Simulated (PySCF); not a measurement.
# C$_{5}$H$_{9}$FN$_{2}$Si: what the fields show

```xyz
18

N    -3.7541    1.6128   -0.6139
C    -3.0423    0.8697   -0.1162
C    -2.1264   -0.0489    0.5051
C    -0.7151    0.5517    0.5807
C    -0.0726    0.7396   -0.8010
Si    1.0616   -0.7412   -0.3918
C     2.9584   -0.5167   -0.3376
F     3.5473   -1.7200    0.0003
N     0.2624   -0.3952    1.0920
H    -2.0898   -0.9710   -0.0814
H    -2.4916   -0.2842    1.5092
H    -0.7447    1.4638    1.1880
H     0.4096    1.7059   -0.9044
H    -0.7714    0.6212   -1.6216
H     0.7696   -1.9961   -1.0967
H     3.2911    0.2090    0.4075
H     3.3750   -0.2407   -1.3082
H     0.1241   -0.8532    1.9784
```

Geometry: GFN2-xTB.

All numbers below come from PBE0/pcSseg-1, SCF density, gas phase, non-relativistic (PySCF 2.14.0).

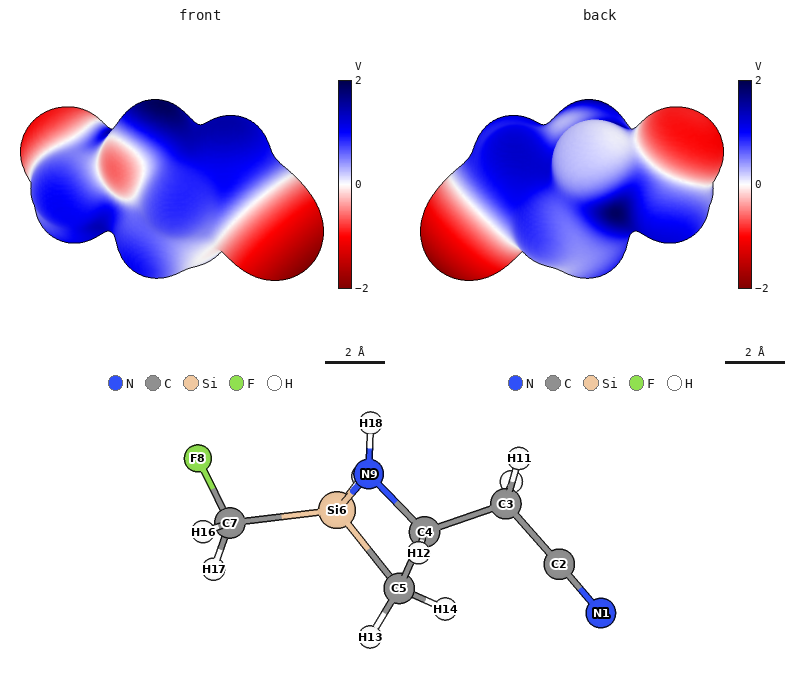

Figure 1. The molecular electrostatic potential painted on the density surface at 0.002 e/bohr³, seen from the front and from behind; red is negative and blue positive. The bare structure is drawn below in the same view.

Q: Describe the electrostatic potential map.

A: The most negative region (about −1.9 V) lies over N1, the most positive (about +1.8 V) over Si6 and H18. N1 is a likely acceptor of a hydrogen bond.

Q: What dipole moment does the calculation give?

A: Its dipole moment is 2.51 D.

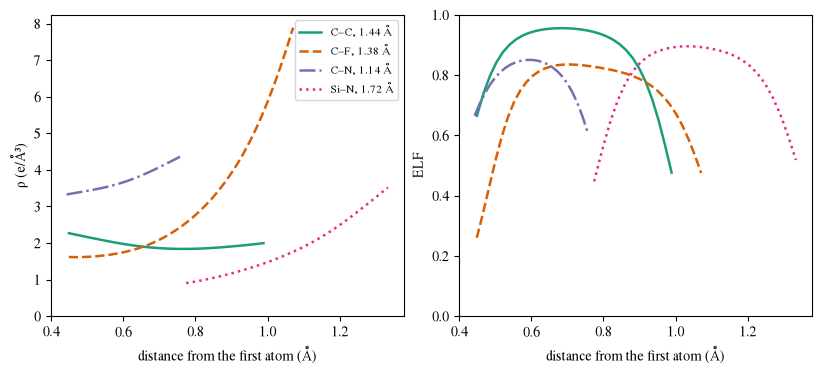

Figure 2. Electron density and electron localisation function along straight lines between neighbouring atoms. The curves leave out the atomic cores.

Q: What kind of bonding do the profiles show?

A: C–C (1.44 Å): ρ is about 1.8 e/Å³ halfway; the ELF peaks at about 0.95 between the atoms (localised, covalent bonding).
C–F (1.38 Å): ρ is about 2 e/Å³ halfway, with its minimum of 1.6 e/Å³ about 0.5 Å from C; the ELF peaks at about 0.85 between the atoms: a shared but strongly polarised pair.
C–N (1.14 Å): the density is about 3.6 e/Å³ at the midpoint; the ELF peaks at about 0.85 between the atoms; a multiple bond.
Si–N (1.72 Å): ρ is about 1.1 e/Å³ halfway; the ELF peaks at about 0.90 between the atoms, as expected for a shared but strongly polarised pair.

Time and hardware: the PBE0/pcSseg-1 NMR shielding run behind this (18 atoms in its input) needed 2 min on one thread of Intel Xeon at 2.5 GHz, with a peak memory of 0.92 GiB. The host was shared with other jobs.
